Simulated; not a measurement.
# A defect in a wire: zigzag graphene nanoribbon (N = 4, H edges), Ni in place of one edge or surface C, part 4 of 5

What does the defect do to the conductance?

DFT PBE, plane waves, PAW; relaxation of a wire's period (the session's first sound run).

So far, conductance of the lead as this run defines it (G₀): step 3 (the wire at its relaxed period) 1.00.

### 4. Relaxation of the scattering region (continued)

Level of this step: DFT PBE, plane waves, PAW; relaxation of a junction in a wire, ends held.

Relaxation path:

| step | energy less that of the first step (eV) | largest force component (eV/Å) |
| --- | --- | --- |
| 1 | 0.0000 | 13.1094 |
| 2 | -2.7058 | 6.8908 |
| 3 | -4.2243 | 2.1117 |
| 4 | -4.6057 | 0.7488 |
| 5 | -4.7566 | 0.4504 |
| 6 | -4.8329 | 0.3413 |
| 7 | -4.8029 | 1.1432 |
| 8 | -4.8571 | 0.0983 |
| 9 | -4.8684 | 0.1093 |
| 10 | -4.8824 | 0.1230 |
| 11 | -4.9052 | 0.1074 |
| 12 | -4.9002 | 0.2764 |
| 13 | -4.9181 | 0.0830 |
| 14 | -4.9088 | 0.5736 |
| 15 | -4.9227 | 0.0395 |

Relaxation steps 7, 12, 14 were tried and not accepted.

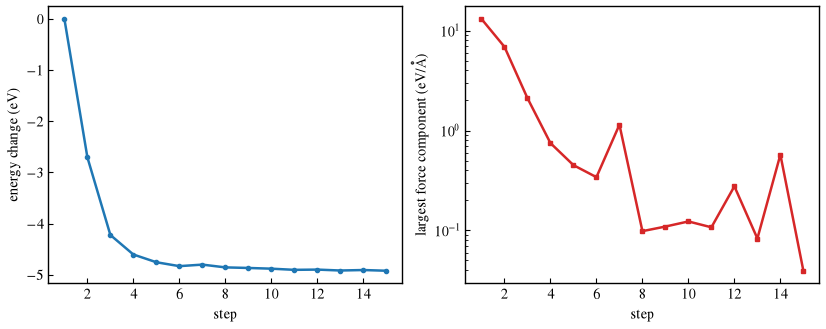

Energy and largest force along the relaxation.

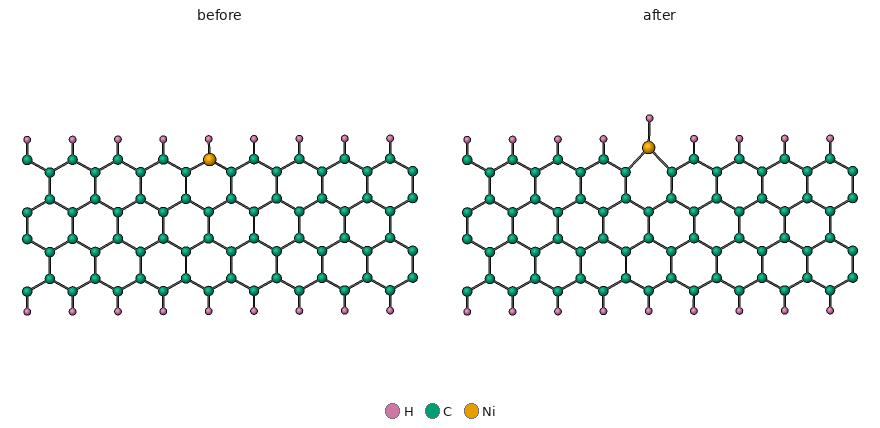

The structure before and after the relaxation, drawn at the same scale.

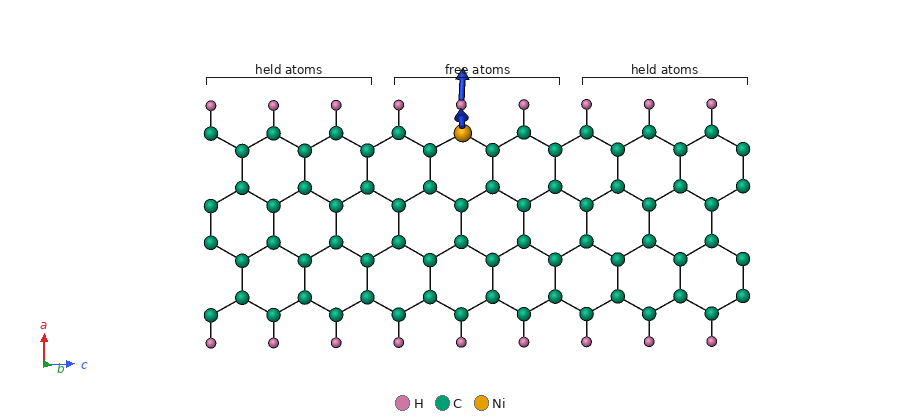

Displacements in the relaxation, exaggerated; the longest in the cell stands for 1.13 Å.

The atoms that moved most (Å):

| atom | dx | dy | dz | length |
| --- | --- | --- | --- | --- |
| H46 | 1.126 | -0.085 | 0.061 | 1.130 |
| Ni45 | 0.632 | -0.511 | 0.003 | 0.813 |
| C50 | 0.000 | 0.014 | 0.032 | 0.035 |
| C40 | -0.004 | 0.009 | -0.023 | 0.025 |
| C49 | 0.020 | 0.012 | 0.000 | 0.023 |
| H56 | 0.009 | 0.018 | -0.001 | 0.020 |
| C35 | 0.004 | 0.007 | 0.018 | 0.020 |
| C39 | 0.017 | 0.008 | 0.001 | 0.019 |

Numbers from this step:

```yaml
energy_at_zero_smearing: -23932.7510 eV
total_moment: 1.611 μB
absolute_moment: 4.306 μB
```

Site moment by element, in μB:

| element | atoms | mean | spread (r.m.s.) | least | largest |
| --- | --- | --- | --- | --- | --- |
| H | 18 | 0.002 | 0.009 | -0.002 | 0.037 |
| C | 71 | 0.003 | 0.020 | -0.029 | 0.044 |
| Ni | 1 | 0.264 | 0.000 | 0.264 | 0.264 |

The atoms farthest from the mean of their element:

| atom | x, y, z (Å) | site moment (μB) |
| --- | --- | --- |
| C42 | 4.58, 3.50, 9.85 | 0.044 |
| C32 | 4.57, 3.50, 7.39 | 0.043 |
| C52 | 4.57, 3.50, 12.31 | 0.043 |
| C62 | 4.57, 3.50, 14.77 | 0.043 |
| C22 | 4.57, 3.50, 4.92 | 0.042 |
| C72 | 4.57, 3.50, 17.24 | 0.042 |
| C12 | 4.57, 3.50, 2.46 | 0.042 |
| C82 | 4.57, 3.50, 19.70 | 0.042 |

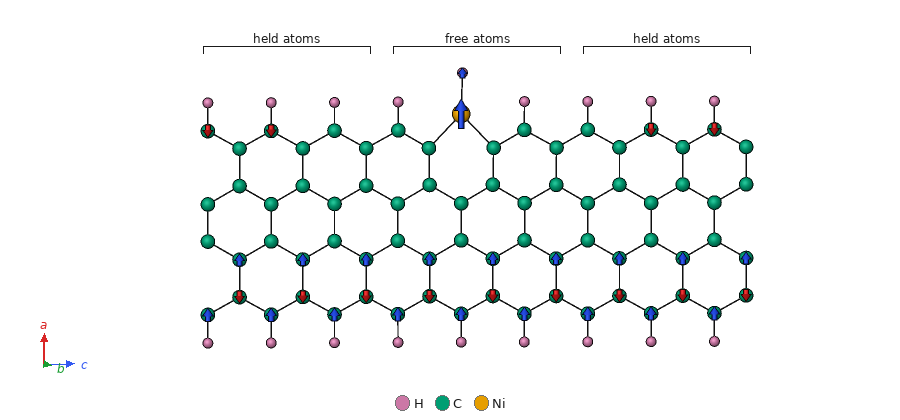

Site moment as arrows, the longest 0.264 μB. Up and down stand for the sign. Arrows give size and sign along the axis of quantisation, drawn up and down the page. Each arrow also spans its atom, so small moments look longer than they are. The two directions have two colours.

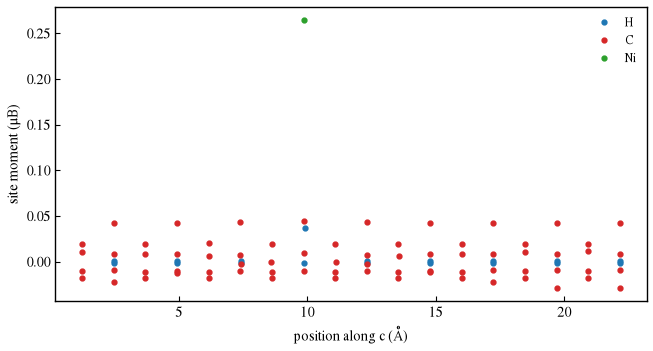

Site moment along the cell.

The largest force component on a free atom ends at 0.039 eV/Å, under the limit of 0.06. Ni ends nearest to H at 1.59 Å, C at 1.82 Å and C at 1.82 Å; its sphere holds +0.26 μB.

### 5. Transmission between the leads

This step: DFT PBE, plane waves, PAW; transmission of a junction in a wire.

The cell is now read as a scatterer between two semi-infinite leads, named by two sites one period apart. The scattering states in its self-consistent potential are matched to the leads' states at each energy. One point across is taken, as for a wire in vacuum.

input.yaml

```yaml
crystal:
  lattice:
    - [16.24, 0.0, 0.0]
    - [0.0, 7.0, 0.0]
    - [0.0, 0.0, 22.1619197363]
  atoms:
    - { symbol: H, position: [0.214140591, 0.5, -1.0e-10] }
    - { symbol: C, position: [0.28138975, 0.5, -1.0e-10], spin: 0.13 }
    - { symbol: C, position: [0.455769518, 0.5, -1.0e-10] }
    - { symbol: C, position: [0.544230482, 0.5, -1.0e-10] }
    - { symbol: C, position: [0.71861025, 0.5, -1.0e-10], spin: 0.13 }
    - { symbol: H, position: [0.785859409, 0.5, -1.0e-10] }
    - { symbol: C, position: [0.323314937, 0.5, 0.0555555559] }
    - { symbol: C, position: [0.412337967, 0.5, 0.0555555559] }
    - { symbol: C, position: [0.587662033, 0.5, 0.0555555559] }
    - { symbol: C, position: [0.676685063, 0.5, 0.0555555559] }
    - { symbol: H, position: [0.214140591, 0.5, 0.1111111109] }
    - { symbol: C, position: [0.28138975, 0.5, 0.1111111109], spin: 0.13 }
    - { symbol: C, position: [0.455769518, 0.5, 0.1111111109] }
    - { symbol: C, position: [0.544230482, 0.5, 0.1111111109] }
    - { symbol: C, position: [0.71861025, 0.5, 0.1111111109], spin: 0.13 }
    - { symbol: H, position: [0.785859409, 0.5, 0.1111111109] }
    - { symbol: C, position: [0.323314937, 0.5, 0.1666666669] }
    - { symbol: C, position: [0.412337967, 0.5, 0.1666666669] }
    - { symbol: C, position: [0.587662033, 0.5, 0.1666666669] }
    - { symbol: C, position: [0.676685063, 0.5, 0.1666666669] }
    - { symbol: H, position: [0.214140591, 0.5, 0.2222222219] }
    - { symbol: C, position: [0.28138975, 0.5, 0.2222222219], spin: 0.13 }
    - { symbol: C, position: [0.455769518, 0.5, 0.2222222219] }
    - { symbol: C, position: [0.544230482, 0.5, 0.2222222219] }
    - { symbol: C, position: [0.71861025, 0.5, 0.2222222219], spin: 0.13 }
    - { symbol: H, position: [0.785859409, 0.5, 0.2222222219] }
    - { symbol: C, position: [0.323314937, 0.5, 0.2777777779] }
    - { symbol: C, position: [0.412337967, 0.5, 0.2777777779] }
    - { symbol: C, position: [0.587662033, 0.5, 0.2777777779] }
    - { symbol: C, position: [0.676685063, 0.5, 0.2777777779] }
    - { symbol: H, position: [0.2142418619, 0.4999472014, 0.3337054836] }
    - { symbol: C, position: [0.2815470648, 0.5000968537, 0.3334553042], spin: 0.12 }
    - { symbol: C, position: [0.4560787825, 0.5004042022, 0.3333373127] }
    - { symbol: C, position: [0.5444814772, 0.5005851724, 0.333351066] }
    - { symbol: C, position: [0.7188563033, 0.5009810527, 0.3341501645] }
    - { symbol: H, position: [0.7865081164, 0.5007312247, 0.3338288869] }
    - { symbol: C, position: [0.323853349, 0.5004285742, 0.3889174283] }
    - { symbol: C, position: [0.4127965994, 0.5006969939, 0.3889045659], spin: 0.06 }
    - { symbol: C, position: [0.588689719, 0.5011386199, 0.3889502979] }
    - { symbol: C, position: [0.6764114708, 0.5012590592, 0.3878679783] }
    - { symbol: H, position: [0.214528946, 0.5000939386, 0.4445232062] }
    - { symbol: C, position: [0.2818342366, 0.5003940128, 0.4444841757], spin: 0.13 }
    - { symbol: C, position: [0.4566130295, 0.5011505204, 0.4444760638] }
    - { symbol: C, position: [0.5447704068, 0.5014620239, 0.4445057692] }
    - { symbol: Ni, position: [0.7575385204, 0.498413902, 0.4445674687], spin: 0.76 }
    - { symbol: H, position: [0.8551652859, 0.4878073469, 0.4471906844], spin: 0.11 }
    - { symbol: C, position: [0.3239433293, 0.5006063564, 0.5000182099] }
    - { symbol: C, position: [0.4128940502, 0.5009634564, 0.5000425102], spin: 0.06 }
    - { symbol: C, position: [0.5888901704, 0.5016785241, 0.5000173996] }
    - { symbol: C, position: [0.676710113, 0.5019780859, 0.5014270101] }
    - { symbol: H, position: [0.2143588078, 0.5000692954, 0.5552576377] }
    - { symbol: C, position: [0.2816631137, 0.5003061486, 0.5554715788], spin: 0.12 }
    - { symbol: C, position: [0.456299895, 0.5008791419, 0.5555745758] }
    - { symbol: C, position: [0.5447478962, 0.5012656601, 0.5556229623] }
    - { symbol: C, position: [0.718843048, 0.5022146395, 0.5552878988] }
    - { symbol: H, position: [0.7864375615, 0.5025420852, 0.5555107839] }
    - { symbol: C, position: [0.3235063369, 0.5002156864, 0.6110981752] }
    - { symbol: C, position: [0.4124969919, 0.5003473157, 0.6110745736], spin: 0.06 }
    - { symbol: C, position: [0.5879281289, 0.5007089501, 0.6112483575] }
    - { symbol: C, position: [0.6765518801, 0.5009870019, 0.6117611866] }
    - { symbol: H, position: [0.214140591, 0.5, 0.6666666669] }
    - { symbol: C, position: [0.28138975, 0.5, 0.6666666669], spin: 0.13 }
    - { symbol: C, position: [0.455769518, 0.5, 0.6666666669] }
    - { symbol: C, position: [0.544230482, 0.5, 0.6666666669] }
    - { symbol: C, position: [0.71861025, 0.5, 0.6666666669], spin: 0.13 }
    - { symbol: H, position: [0.785859409, 0.5, 0.6666666669] }
    - { symbol: C, position: [0.323314937, 0.5, 0.7222222219] }
    - { symbol: C, position: [0.412337967, 0.5, 0.7222222219] }
    - { symbol: C, position: [0.587662033, 0.5, 0.7222222219] }
    - { symbol: C, position: [0.676685063, 0.5, 0.7222222219] }
    - { symbol: H, position: [0.214140591, 0.5, 0.7777777779] }
    - { symbol: C, position: [0.28138975, 0.5, 0.7777777779], spin: 0.13 }
    - { symbol: C, position: [0.455769518, 0.5, 0.7777777779] }
    - { symbol: C, position: [0.544230482, 0.5, 0.7777777779] }
    - { symbol: C, position: [0.71861025, 0.5, 0.7777777779], spin: 0.13 }
    - { symbol: H, position: [0.785859409, 0.5, 0.7777777779] }
    - { symbol: C, position: [0.323314937, 0.5, 0.8333333329] }
    - { symbol: C, position: [0.412337967, 0.5, 0.8333333329] }
    - { symbol: C, position: [0.587662033, 0.5, 0.8333333329] }
    - { symbol: C, position: [0.676685063, 0.5, 0.8333333329] }
    - { symbol: H, position: [0.214140591, 0.5, 0.8888888889] }
    - { symbol: C, position: [0.28138975, 0.5, 0.8888888889], spin: 0.13 }
    - { symbol: C, position: [0.455769518, 0.5, 0.8888888889] }
    - { symbol: C, position: [0.544230482, 0.5, 0.8888888889] }
    - { symbol: C, position: [0.71861025, 0.5, 0.8888888889], spin: 0.13 }
    - { symbol: H, position: [0.785859409, 0.5, 0.8888888889] }
    - { symbol: C, position: [0.323314937, 0.5, 0.9444444444] }
    - { symbol: C, position: [0.412337967, 0.5, 0.9444444444] }
    - { symbol: C, position: [0.587662033, 0.5, 0.9444444444] }
    - { symbol: C, position: [0.676685063, 0.5, 0.9444444444] }
magnetization:
  spin_polarized: true
kpoints:
  mp_grid: { grid: [1, 1, 4] }
scf:
  occupations: { method: fermi_dirac, width: 0.05 }
hamiltonian:
  xc: pbe
output:
  transmission:
    e_range: [-1.26, 1.26]
    de: 0.035
    kmesh: [1, 1]
    reduced_basis: true
    leads: [[81, 1]]
  dos: { projected: true, e_range: [-4, 3] }
  write_potential: true
  write_density: true
  volumetric_format: npy
  elf: true
basis:
  ecutwfc: "350 eV"
```

On the command line:

```sh
> dft run input.yaml --threads 4 --pin off --max-ram 16384MiB --backend cpu --events-out ev --progress --plain --runs-dir out
```

Numbers of over 12 decimals in the logs are rounded to 6 here.

What it wrote:

```text
[...]
Crystal: 90 atoms, lattice volume = 2519.367 Å³
Basis set: ecut = 350 eV, 37467 PW (Γ)
Bands: 252, of which v1, the nominal top of the filled ones, is band 160 counted from 1 (159 counted from 0)
Symmetry: 1 space group operations
[...]
k-points: 3 of 4 (time reversal used)
[...]
Starting moments: Σ|m| = 2.98 μB on 20 of 90 sites
[...]
SCF iter   1: F=—  HF=-23982.945488 eV  |F-HF|=—  |Δ(HF+E_count)|=         —  Δρ=3.68e-2 (↑3.52e-2 ↓3.68e-2)  dr2=1.28e2  dr2_m=3.34e-1  M=1.987 μB ∫|m|=2.428 μB  β_m=0.30  ethr=3.10e-3  ⟨swp⟩=5.8  Hψ=6929  notcnv=0  defer=324
[...]
SCF iter  47: F=-23932.793629 eV  HF=-23932.793629 eV  |F-HF|=8.08e-9  |Δ(HF+E_count)|=   2.30e-9  Δρ=5.03e-7 (↑3.52e-7 ↓5.03e-7)  dr2=1.18e-8  dr2_m=1.96e-9  M=1.786 μB ∫|m|=5.136 μB  ethr=5.76e-12  ⟨swp⟩=4.0  Hψ=4024  notcnv=0
SCF 1 converged in 47 iterations: F = -23932.793629 eV  dr2 = 1.18e-8
[...]
at 7 of the mixer's solves, the last at iteration 33, it left a direction of its history that read negative out of its fit and stepped the other way along it
transmission: 8 of 74 steps passed
transmission: 15 of 74 steps passed
[...]
transmission: 74 of 74 steps passed
WARN: The output density's exchange-correlation potential varies sharply where the density is thin. Do not read a vacuum level from v_tot or v_xc, or from such a field of the output density. On a cell that repeats whose density bears no net charge and no dipole along the vacuum's axis use v_es (v_loc + v_h of the components); under efield.dipole_correction with no amplitude use v_es + v_field, which holds any externa [...]
Second SCF, for the conductance: iteration 1, dr2 2.951e-2 eV
Second SCF, for the conductance: iteration 2, dr2 4.354e-2 eV
Second SCF, for the conductance: iteration 3, dr2 7.559e-2 eV
Second SCF, for the conductance: iteration 4, dr2 1.220e-1 eV
Second SCF, for the conductance: iteration 5, dr2 7.953e-2 eV
Second SCF, for the conductance: iteration 6, dr2 5.090e-3 eV
Second SCF, for the conductance: iteration 7, dr2 8.736e-4 eV
Second SCF, for the conductance: iteration 8, dr2 1.962e-4 eV
Second SCF, for the conductance: iteration 9, dr2 1.452e-4 eV
Second SCF, for the conductance: iteration 10, dr2 3.123e-5 eV
Second SCF, for the conductance: iteration 11, dr2 1.105e-5 eV
Second SCF, for the conductance: iteration 12, dr2 5.522e-6 eV
Second SCF, for the conductance: iteration 13, dr2 4.574e-6 eV
Second SCF, for the conductance: iteration 14, dr2 1.511e-6 eV
Second SCF, for the conductance: iteration 15, dr2 8.503e-7 eV
Second SCF, for the conductance: iteration 16, dr2 2.797e-7 eV
Second SCF, for the conductance: iteration 17, dr2 1.613e-7 eV
Second SCF, for the conductance: iteration 18, dr2 6.036e-8 eV
Second SCF, for the conductance: iteration 19, dr2 2.267e-8 eV
Second SCF, for the conductance: iteration 20, dr2 3.962e-8 eV
Second SCF, for the conductance: iteration 21, dr2 1.533e-7 eV
Second SCF, for the conductance: iteration 22, dr2 4.004e-8 eV
transmission: 8 of 74 steps passed
transmission: 15 of 74 steps passed
[...]
transmission: 74 of 74 steps passed
SCF converged after 47 iterations
Magnetization: 1.7857 μB (160.8928 up, 159.1072 down)
Absolute magnetization: 5.1375 μB (∫|ρ↑−ρ↓|, with the PAW one-centre terms)
[...]
Per-site moments (μB) at R_I (Å): [(-0.00192512, 0.450502), (0.049430, 0.450502), (-0.011646, 0.585312), (0.010704, 0.585312), (-0.039262, 0.450502), (0.0015092, 0.450502), (-0.021004, 0.580362), (0.023550, 0.585312), (-0.012479, 0.585312), (0.014277, 0.580362), (-0.00192809, 0.450502), (0.049427, 0.450502), (-0.011595, 0.585312), (0.010474, 0.585312), (-0.029250, 0.450502), (0.00113638, 0.450502), (-0.021018, 0.5803 [...]
Free energy (F): -23932.793629 eV
[...]
Internal energy: -23932.702076 eV  (E = F + TS)
E sigma→0 (E₀):  -23932.747853 eV
Entropy (-TS):   -0.091554 eV (-1.017 meV/atom)
Fermi energy:    -1.325849 eV
[...]
--- Band table (eV; the first three rows and the last of 6) ---
  k-point 0 ↑: bands = [... 156 lower, -1.8625, -1.8151, -1.8127, -1.5357, -1.5065, -1.0465, -0.3139, -0.1161, ... 88 higher]
  k-point 1 ↑: bands = [... 156 lower, -1.9296, -1.8243, -1.6504, -1.5741, -1.4280, -1.0430, -0.5742, 0.0980, ... 88 higher]
  k-point 2 ↑: bands = [... 156 lower, -1.9369, -1.8246, -1.5984, -1.4743, -1.4362, -0.9432, -0.8357, 0.2268, ... 88 higher]
  k-point 2 ↓: bands = [... 156 lower, -1.6573, -1.5045, -1.3345, -1.3152, -0.9219, -0.8482, -0.7331, 0.2687, ... 88 higher]
--- Transmission ---
  basis      : 825 plane waves across, 37 finite elements along
  points     : 1, standing for a mesh of 1 x 1
  filling    : by the input's occupations and mesh, since a second SCF (22 iterations) under fermi_dirac of width 0.025852 eV on a mesh of 1 x 1 x 9 was given up (it leaves the leads farther from neutral, as where the junction pins its level). The conductance of leads with a gap can be off by orders of magnitude
[...]
crystal 0  : C8H2, at the sites [81, 1], period 2.4624 Å, over 14.77 Å; its Hamiltonian steps by up to 52.0 meV: too much for a lead, lay more layers or, if its atoms are ordered, name the step of that order
[...]
filled         : 38.5 meV under the level at which it is neutral
    channels       : 0.000000e0 up, 0.000000e0 down
[...]
slowest decay  : 0.0585 /Å at (0.0000, 0.0000)
  junction   : crystal 0 to crystal 0, 1.15 to 20.85 Å
    transmission   : 0.000000e0 up, 0.000000e0 down
    conductance    : 1.7087e11 S/m² at 300 K (1.7119e11 on every other energy)
    error estimate : 0.2 % from the energy spacing and 1.4 % from band edges of the leads and from resonances (wavevectors taken as independent; lower de), 399.7 % from the steps of its leads' Hamiltonians or their offsets (lay more layers), 72.8 % from the distance to neutral
    resistance     : 2.9983e0 Ω µm² beyond half of each lead's own
```

Wall time 1.9 h (4 threads of Arm Neoverse V1, shared host); peak memory 9.7 GiB.

This step gave:

* energy at zero smearing: -23932.7479 eV
* total moment: 1.786 μB
* absolute moment: 5.137 μB
* transmission at the energy nearest the Fermi level, spin up: 0
* transmission at the energy nearest the Fermi level, spin down: 0
* channels at the energy nearest the Fermi level, spin up: 0
* channels at the energy nearest the Fermi level, spin down: 0
* step of the lead's Hamiltonian: 52 meV
* slowest decay in the lead at the energy nearest the Fermi level: 0.0585 Å⁻¹
* conductance of the junction: 0.002507 G₀

Table of transmission by energy, zero at the Fermi level:

| energy (eV) | spin up | spin down |
| --- | --- | --- |
| -1.190 | 0.969 | 0.931 |
| -1.015 | 0.996 | 0.961 |
| -0.805 | 0.795 | 0.997 |
| -0.770 | 0.638 | 1.000 |
| -0.595 | 0.726 | 0.0780 |
| -0.385 | 0.997 | 0.111 |
| -0.210 | 1.79 | 0.826 |
| 0.000 | 0 | 0 |
| 0.210 | 0 | 0 |
| 0.385 | 0.906 | 0.542 |
| 0.455 | 0.909 | 0.938 |
| 0.595 | 0.899 | 0.854 |
| 0.805 | 0.869 | 0.804 |
| 1.015 | 0.823 | 0.758 |
| 1.190 | 0.767 | 0.706 |

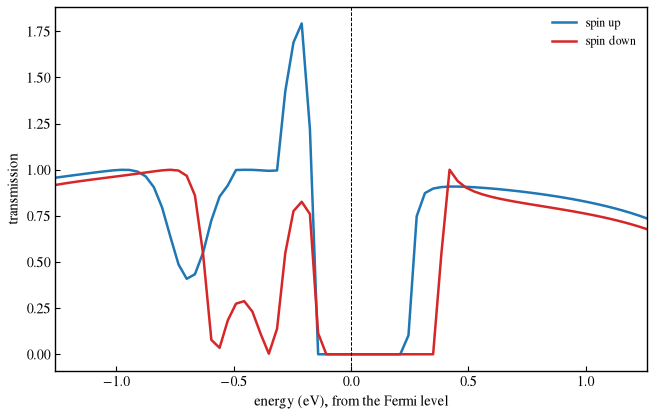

Transmission, plotted against energy.

Open channels of the lead against energy, zero at the Fermi level:

| energy (eV) | spin up | spin down |
| --- | --- | --- |
| -1.2600 | 1 | 1 |
| -1.0150 | 1 | 1 |
| -0.7350 | 1 | 1 |
| -0.4900 | 1 | 1 |
| -0.2450 | 2 | 2 |
| 0.0000 | 0 | 0 |
| 0.2450 | 1 | 0 |
| 0.4900 | 1 | 1 |
| 0.7350 | 1 | 1 |
| 1.0150 | 1 | 1 |
| 1.2600 | 1 | 1 |

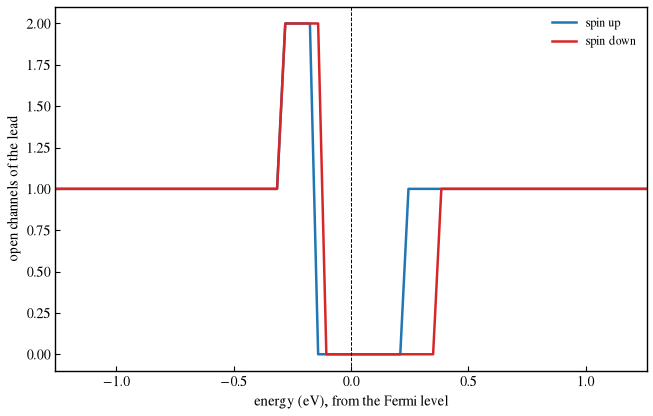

Open channels of the lead against energy.

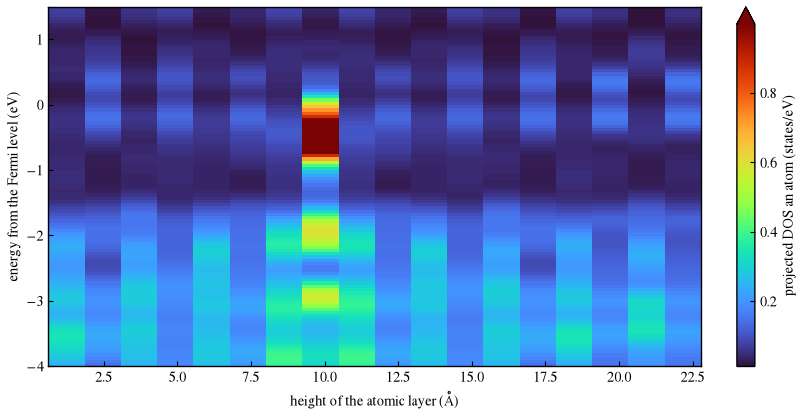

Projected DOS an atom over height of the atomic layer and energy from the Fermi level.  broadened by a Gaussian of 0.15 eV, since few k-points sample the long cell.

(Part 4 of 5 ends here.)

[Logs are printed without paths, hosts, clocks, repeated set-up lines and the standing remarks that a program may print on its own settings, such as how far it seeks lower states.]

[Hosts, paths, dates, database ids (printed as entryN), source tags and the programs' standing remarks are cut or masked in the printed files.]
